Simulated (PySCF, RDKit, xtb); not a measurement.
# CaSiH4O: a search for the lowest isomer, part 4 of 4

Given the formula CaSiH4O and nothing else, which arrangement of the atoms is the most stable in the gas at 298.15 K, and what are its properties?

xtb, the unnamed code and PySCF; isolated molecules. The steps go on from the part before.

## 14. Electronic excitations (TD-B3LYP/def2-SVPD)

An in-house driver calls PySCF's response routines at TD-B3LYP/def2-SVPD; it has no typed input.

Log:

```text
coarse grid: 7616 points
cycle   1  E = -1044.3404675474  dE = -4.679e-02  |g| = 9.751e-01  |ddm| = 3.302e+00
cycle   2  E = -1043.1416883179  dE =  1.199e+00  |g| = 2.453e+00  |ddm| = 2.426e+00
cycle   3  E = -1044.5347016068  dE = -1.393e+00  |g| = 1.293e-01  |ddm| = 1.801e+00
cycle   4  E = -1044.5400480226  dE = -5.346e-03  |g| = 5.699e-02  |ddm| = 4.376e-01
cycle   5  E = -1044.5412807725  dE = -1.233e-03  |g| = 5.056e-03  |ddm| = 1.560e-01
cycle   6  E = -1044.5412884227  dE = -7.650e-06  |g| = 1.133e-03  |ddm| = 1.768e-02
final grid: 57696 points
cycle   7  E = -1044.5857734215  dE = -8.639e-06  |g| = 2.616e-03  |ddm| = 2.284e-02
cycle   8  E = -1044.5857696040  dE =  3.818e-06  |g| = 5.152e-03  |ddm| = 5.253e-03
cycle   9  E = -1044.5857747111  dE = -5.107e-06  |g| = 3.093e-04  |ddm| = 3.686e-03
cycle  10  E = -1044.5857747334  dE = -2.228e-08  |g| = 4.068e-05  |ddm| = 4.793e-04
cycle  11  E = -1044.5857747339  dE = -4.375e-10  |g| = 9.816e-06  |ddm| = 8.734e-05
converged SCF energy = -1044.5857747339

Static polarisability (au): isotropic 71.290, principal 63.156 64.631 86.083

Singlet excitations
state   eV       nm        f      main configurations
  1   3.3628    368.7   0.04386   H->L 0.98
  2   4.3494    285.1   0.04257   H->L+1 0.78, H->L+4 0.21
  3   4.3977    281.9   0.02598   H->L+2 0.69, H->L+3 0.28
  4   4.7261    262.3   0.01207   H-1->L 0.61, H-2->L 0.24
  5   4.7288    262.2   0.00971   H-2->L 0.55, H-1->L 0.28, H->L+4 0.10
  6   4.7880    258.9   0.14248   H->L+3 0.62, H->L+2 0.26, H-1->L 0.10
  7   4.7970    258.5   0.12657   H->L+4 0.62, H-2->L 0.19, H->L+1 0.18
  8   5.4909    225.8   0.04746   H->L+5 0.85

Triplet excitations (Tamm-Dancoff, eV): 2.7538 4.1302 4.1784
```

Wall time 4.5 s (2 threads of Intel Xeon at 2.60GHz (Ice Lake), shared host); peak memory 0.41 GiB.

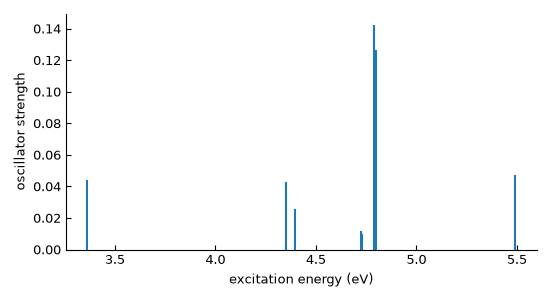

Vertical excitations as sticks.

The roots found:

| excited state | energy (eV) | strength |
| --- | --- | --- |
| 1 | 3.363 | 0.0439 |
| 2 | 4.349 | 0.0426 |
| 3 | 4.398 | 0.0260 |
| 4 | 4.726 | 0.0121 |
| 5 | 4.729 | 0.0097 |
| 6 | 4.788 | 0.1425 |
| 7 | 4.797 | 0.1266 |
| 8 | 5.491 | 0.0475 |

## 15. NMR shieldings (GIAO PBE0/pcSseg-1)

An in-house driver calls PySCF's response routines at GIAO PBE0/pcSseg-1; it has no typed input.

Log:

```text
coarse grid: 7616 points
cycle   1  E = -1044.0939300517  dE = -8.704e-02  |g| = 9.637e-01  |ddm| = 2.895e+00
cycle   2  E = -1043.2642458672  dE =  8.297e-01  |g| = 2.160e+00  |ddm| = 2.341e+00
cycle   3  E = -1044.2720043747  dE = -1.008e+00  |g| = 1.250e-01  |ddm| = 1.888e+00
cycle   4  E = -1044.2760801551  dE = -4.076e-03  |g| = 4.584e-02  |ddm| = 1.753e-01
cycle   5  E = -1044.2765759143  dE = -4.958e-04  |g| = 5.372e-03  |ddm| = 4.508e-02
cycle   6  E = -1044.2765827692  dE = -6.855e-06  |g| = 8.927e-04  |ddm| = 6.163e-03
final grid: 57696 points
cycle   7  E = -1044.2892309286  dE = -4.553e-06  |g| = 7.681e-03  |ddm| = 9.225e-03
cycle   8  E = -1044.2892051360  dE =  2.579e-05  |g| = 1.413e-02  |ddm| = 1.289e-02
cycle   9  E = -1044.2892407478  dE = -3.561e-05  |g| = 5.450e-04  |ddm| = 8.818e-03
cycle  10  E = -1044.2892407956  dE = -4.786e-08  |g| = 5.378e-05  |ddm| = 3.903e-04
cycle  11  E = -1044.2892407962  dE = -5.971e-10  |g| = 1.373e-05  |ddm| = 7.034e-05
converged SCF energy = -1044.2892407962

GIAO shielding tensors (ppm)
atom      isotropic    diamagn.    paramagn.     s11        s22        s33       span
  0 Ca    1010.065    1420.492    -410.427    801.762    842.157   1386.276    584.515
  1 O      201.424     400.251    -198.828    140.485    141.347    322.440    181.955
  2 Si     404.800     877.315    -472.515    359.016    359.135    496.248    137.232
  3 H       26.310      27.096      -0.786     23.427     24.608     30.894      7.467
  4 H       26.406      28.996      -2.590     23.467     24.723     31.029      7.562
  5 H       26.321      27.569      -1.247     23.429     24.623     30.912      7.483
  6 H       26.036      26.482      -0.446     22.512     22.875     32.721     10.209
```

Run time: 3.6 s. Hardware: 2 threads of Intel Xeon at 2.60GHz (Ice Lake), shared host; peak memory 0.37 GiB.

Isotropic shieldings, averaged over atoms that the bond graph makes equivalent (absolute, not shifts):

| atoms | shielding (ppm) |
| --- | --- |
| Ca1 | 1010.1 |
| O2 | 201.4 |
| Si3 | 404.8 |
| H4, H5, H6 | 26.35 |
| H7 | 26.04 |

## 16. The cation at the same geometry (PBE0/def2-TZVPD)

Input file run.py:

```python
from pyscf import gto, dft

mol = gto.M(
    atom='''
Ca  -1.712573  -2.056956  -0.871932
O   -0.490625  -2.088979   0.759818
Si   0.477323  -2.184347   2.078961
H   -0.249782  -2.733010   3.272988
H    1.008011  -0.834670   2.473028
H    1.666914  -3.069211   1.839090
H   -2.963177  -3.050839  -2.139343
''',
    max_memory=3720,
    charge=1,
    basis='def2-tzvpd',
    spin=1,
    verbose=3,
)

mf = dft.UKS(mol)
mf.xc = 'pbe0'
mf = mf.density_fit(auxbasis='def2-universal-jkfit')
mf.grids.level = 3
mf.max_cycle = 100
mf.conv_tol = 1e-09
mf.kernel()
if not mf.converged:
    mf = mf.newton().run(mf.mo_coeff, mf.mo_occ)
for _ in range(3):
    mo, _, stable, _ = mf.stability(return_status=True)
    if stable:
        break
    mf.kernel(mf.make_rdm1(mo, mf.mo_occ))

etot = mf.e_tot
print('E(%s) = %.9f' % ('PBE0', etot))
```

Run with:

```sh
$ OMP_NUM_THREADS=2 python run.py
```

Log:

```text
WARN: HOMO -0.297178374166414 >= LUMO -0.297178374166393

converged SCF energy = -1044.11847308223  <S^2> = 0.75550037  2S+1 = 2.0054928
<class 'pyscf.df.df_jk.DFUKS'> wavefunction is stable in the internal stability analysis
E(PBE0) = -1044.118473082
```

Wall time 70 s (2 threads of Intel Xeon at 2.60GHz (Ice Lake), shared host); peak memory 0.68 GiB.

## 17. The anion at the same geometry (PBE0/def2-TZVPD)

Input file run.py:

```python
from pyscf import gto, dft

mol = gto.M(
    atom='''
Ca      -1.712573      -2.056956      -0.871932
O       -0.490625      -2.088979       0.759818
Si       0.477323      -2.184347       2.078961
H       -0.249782      -2.733010       3.272988
H        1.008011      -0.834670       2.473028
H        1.666914      -3.069211       1.839090
H       -2.963177      -3.050839      -2.139343
''',
    basis='def2-tzvpd',
    spin=1,
    charge=-1,
    verbose=3,
    max_memory=3720,
)

calc0 = dft.UKS(mol)
calc0.xc = 'pbe0'
calc0 = calc0.density_fit(auxbasis='def2-universal-jkfit')
calc0.grids.level = 3
calc0.max_cycle = 100
calc0.conv_tol = 1e-09
calc0.kernel()
if not calc0.converged:
    calc0 = calc0.newton().run(calc0.mo_coeff, calc0.mo_occ)
for _ in range(3):
    mo, _, stable, _ = calc0.stability(return_status=True)
    if stable:
        break
    calc0.kernel(calc0.make_rdm1(mo, calc0.mo_occ))

energy = calc0.e_tot
print('Final energy', energy)
```

Run with:

```sh
$ OMP_NUM_THREADS=2 python run.py
```

Log:

```text
WARN: HOMO -0.117071981782502 >= LUMO -0.117071981782502

converged SCF energy = -1044.44923030376  <S^2> = 0.75068264  2S+1 = 2.0006825
<class 'pyscf.df.df_jk.DFUKS'> wavefunction is stable in the internal stability analysis
Final energy -1044.4492303037591
```

It took 69 s on 2 threads of Intel Xeon at 2.60GHz (Ice Lake), shared host; peak memory 0.68 GiB.

## 18. The triplet at the same geometry (PBE0/def2-TZVPD)

Input file start.xyz:

```xyz
7

Ca    -1.712573    -2.056956    -0.871932
O     -0.490625    -2.088979     0.759818
Si     0.477323    -2.184347     2.078961
H     -0.249782    -2.733010     3.272988
H      1.008011    -0.834670     2.473028
H      1.666914    -3.069211     1.839090
H     -2.963177    -3.050839    -2.139343
```

Input file calc.py:

```python
from pyscf import gto, dft

mol = gto.M(
    atom='start.xyz',
    spin=2,
    max_memory=3720,
    verbose=3,
    basis='def2-tzvpd',
)

mf = dft.UKS(mol)
mf.xc = 'pbe0'
mf = mf.density_fit(auxbasis='def2-universal-jkfit')
mf.max_cycle = 100
mf.grids.level = 3
mf.conv_tol = 1e-09
mf.kernel()
if not mf.converged:
    mf = mf.newton().run(mf.mo_coeff, mf.mo_occ)
for _ in range(3):
    mo, _, stable, _ = mf.stability(return_status=True)
    if stable:
        break
    mf.kernel(mf.make_rdm1(mo, mf.mo_occ))

e_tot = mf.e_tot
print('Final energy', e_tot)
```

Run with:

```sh
$ OMP_NUM_THREADS=2 python calc.py
```

Log:

```text
WARN: HOMO -0.117071981782502 >= LUMO -0.297178374166393

WARN: HOMO -0.125299450092513 >= LUMO -0.148186106517038

WARN: HOMO -0.138345760809642 >= LUMO -0.178238830594914

WARN: HOMO -0.132637193424351 >= LUMO -0.171355744919538

WARN: HOMO -0.134193821130758 >= LUMO -0.171573842965429

WARN: HOMO -0.133903441466259 >= LUMO -0.170986131818701

WARN: HOMO -0.134020921491114 >= LUMO -0.170157241601714

WARN: HOMO -0.133962826799241 >= LUMO -0.169736628718596

WARN: HOMO -0.13386268087627 >= LUMO -0.169426308847775

WARN: HOMO -0.133864019812457 >= LUMO -0.16935831442256

WARN: HOMO -0.133865570445622 >= LUMO -0.169348210553487

WARN: HOMO -0.133867820461823 >= LUMO -0.16934736284859

WARN: HOMO -0.133867948396762 >= LUMO -0.169345107424171

WARN: HOMO -0.133867805863211 >= LUMO -0.169344498295821

converged SCF energy = -1044.30895471385  <S^2> = 2.0006901  2S+1 = 3.00046
<class 'pyscf.df.df_jk.DFUKS'> wavefunction is stable in the internal stability analysis
Final energy -1044.308954713848
```

Wall time 65 s (2 threads of Intel Xeon at 2.60GHz (Ice Lake), shared host); peak memory 0.68 GiB.

## 19. Stability of the closed-shell solution (PBE0/def2-SVP)

start.xyz is that of step 18.

Input file input.py:

```python
from pyscf import gto, dft

mol = gto.M(
    atom='start.xyz',
    max_memory=3720,
    spin=0,
    charge=0,
    verbose=3,
    basis='def2-svp',
)

mf = dft.RKS(mol, xc='pbe0')
mf = mf.density_fit(auxbasis='def2-universal-jkfit')
mf.max_cycle = 100
mf.grids.level = 3
mf.kernel()
if not mf.converged:
    mf = mf.newton().run(mf.mo_coeff, mf.mo_occ)

e_tot = mf.e_tot
print('Final energy', e_tot)
mo_i, mo_e, stable_i, stable_e = mf.stability(internal=True, external=True, return_status=True)
print('stable: internal', stable_i, 'external', stable_e)
```

Run with:

```sh
$ OMP_NUM_THREADS=2 python input.py
```

Log:

```text
converged SCF energy = -1044.1450711246
Final energy -1044.145071124597
<class 'pyscf.df.df_jk.DFRKS'> wavefunction is stable in the internal stability analysis
<class 'pyscf.df.df_jk.DFRKS'> wavefunction is stable in the real -> complex stability analysis
<class 'pyscf.df.df_jk.DFRKS'> wavefunction is stable in the RHF/RKS -> UHF/UKS stability analysis
stable: internal True external True
```

Run time: 22 s. Hardware: 2 threads of Intel Xeon at 2.60GHz (Ice Lake), shared host; peak memory 0.46 GiB.

## 20. Summary of results

What follows sums up all 4 parts.

```
                                           quantity                                                                                                                  value
                             lowest structure found                                                                                                [SiH3][O][CaH], singlet
                                      next finalist                                                                  [SiH2][OH][CaH] ‡, singlet, 33.0 kcal/mol higher in G
          share at equilibrium, among the finalists                                                                                                                100.0 %
                                             funnel  29 starts, 16 minima at GFN2-xTB from these starts (19 with those found later), 9 screening runs, 3 relaxed, 3 ranked
             lowest excitation (TD-B3LYP/def2-SVPD)                                                                                                    3.36 eV (f = 0.044)
lowest triplet excitation, same level, Tamm-Dancoff                                                                                                                2.75 eV
```

In words: `[SiH3][O][CaH]` comes out lowest. Among the finalists first place is clear (33.0 kcal/mol); structures outside the list aren't covered. PBE0-D3(BJ)/def2-SVP, HF/def2-SVP and MP2/def2-SVP already put its bonding pattern lowest among the structures in one piece. The search is not exhaustive (a finite list of starts, one conformer a finalist), so a lower isomer can't be ruled out. Patterns outside the rules of the enumeration were met only by chance. Bonds to the alkali or alkaline-earth atom are largely ionic, and its place along soft bends is ill-defined. The lowest isomer need not be the one that is made and kept in a bottle, which depends on barriers.

‡ marks the bonded skeleton alone, with all bonds drawn single: no Lewis structure was assigned that passes a check against the bond lengths.
